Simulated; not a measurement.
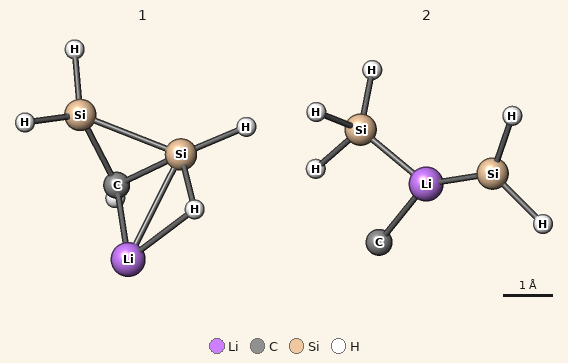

Two geometries of CH5LiSi2, drawn at one scale. One is the start of a relaxation, the other its converged end. The picture is a ball-and-stick view, seen at a tilt.

Method: RKS PBE-D4/def2-SVP. (force threshold 0.03 eV/Å; at most 250 steps)

Which one is relaxed?

Structure 1 is the relaxed one. The energy falls by 12.872 eV in 35 accepted moves (36 points after the start). The largest force component goes from 6.8 to 0.011 eV/Å. The line search rejected the trial step at point 14 of the run, counted from 0. The atom that moves furthest after the best rigid fit is an H atom (1.92 Å). Largest moves by element: H 1.92 Å, Li 1.68 Å, C 1.34 Å, Si 0.87 Å. Near-neighbour distances that change, for instance: C–Si 3.451 → 1.864 Å, Li–Si 1.795 → 3.190 Å, H–Si 1.552 → 2.684 Å, C–H 2.018 → 1.106 Å. New bonds form: C–H (2.02 → 1.11 Å), C–Si (2.51 → 1.85 Å), C–Si (3.45 → 1.86 Å). Bonds break: H–Si (1.55 → 2.68 Å), Li–Si (1.80 → 3.19 Å). Bond angles that change, for instance: C–Li–Si 145.6° → 48.3°, Li–Si–H 123.1° → 52.9°, Li–Si–H 128.5° → 138.9°. Cost: 51 s on 2 threads of Intel Xeon @ 2.60GHz, on a shared host.
